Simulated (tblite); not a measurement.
**Frequency calculation, with input and output: CH2AlCl2 (charge −1)**

The run: frequency calculation of CH2AlCl2, charge −1, SMILES [CH2-][Al]([Cl])[Cl]. Method and program: GFN2-xTB harmonic vibrations, gas phase (tblite 0.8.0).

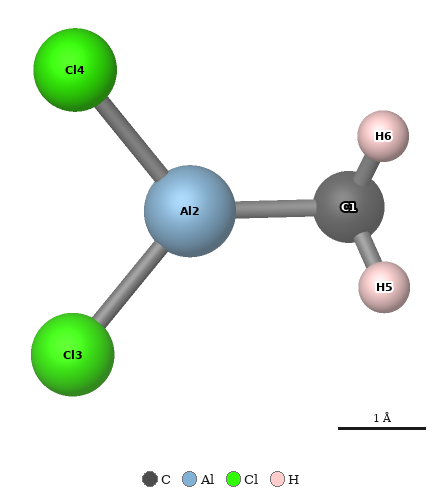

Fig. 1: The structure as given in the input (ball-and-stick view, seen on its broad side; atoms are numbered from 1 in the order of the input). Sticks mark near contacts. Bond lengths as drawn: Al–C 1.90 Å, Al–Cl 2.15 Å and C–H 1.11 Å.

## Input
```
{"job": {"kind": "ir", "xc": "GFN2-xTB", "basis": "xTB"}, "charge": -1, "multiplicity": 1}
C     -0.845046    -0.232937     0.616742
Al     0.682598     0.103968    -0.454849
Cl     2.265593    -1.218004    -1.071756
Cl     1.373933     1.972978    -1.267865
H     -1.158773    -1.258198     0.332666
H     -1.617427     0.440235     0.191384
```

The first line tells a small driver script what to run in tblite; the rest is the geometry in Å.

Run as:
```bash
OMP_NUM_THREADS=1 python <driver script> task.json out
```

## Output
```
mode    cm-1     km/mol
  1     102.6     25.23
  2     143.2      1.40
  3     163.5     10.40
  4     171.0      0.61
  5     347.6     28.35
  6     371.2    146.04
  7     686.3     26.38
  8     741.1    108.83
  9     779.2     79.48
 10    1437.9     16.28
 11    2719.7    201.80
 12    2722.2    270.08
ZPE 62.119  H(298)-E 81.543  G(298)-E -20.028 kJ/mol  S 340.67 J/(mol K)
```

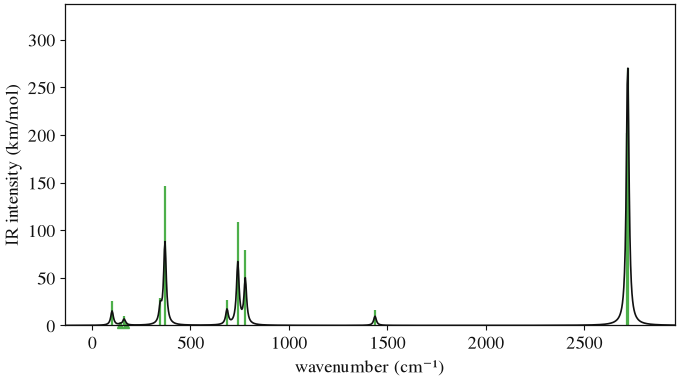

Fig. 2: Harmonic infrared spectrum, unscaled: sticks (degenerate modes added up, dark ones marked on the axis) with a Lorentzian envelope of 16 cm⁻¹ full width, scaled to the tallest stick. 12 modes from 103 to 2722 cm⁻¹, none imaginary. The strongest line is at 2722 cm⁻¹ (270 km/mol). All modes, in cm⁻¹ (km/mol): 103 (25), 143 (1.4), 164 (10.4), 171 (0.6), 348 (28), 371 (146), 686 (26), 741 (109), 779 (79), 1438 (16.3), 2720 (202), 2722 (270).

## Key numbers

```csv
quantity,value
outcome,converged
total energy,−370.4658 eV
zero-point energy,14.8470 kcal/mol
hardware,"1 CPU thread, shared host"
peak memory,0.41 GiB
```

Time and hardware: the GFN2-xTB harmonic vibrations run behind this (6 atoms in its input) took 0.15 s of wall time on one thread of Arm Neoverse V2. The machine was shared with other jobs.
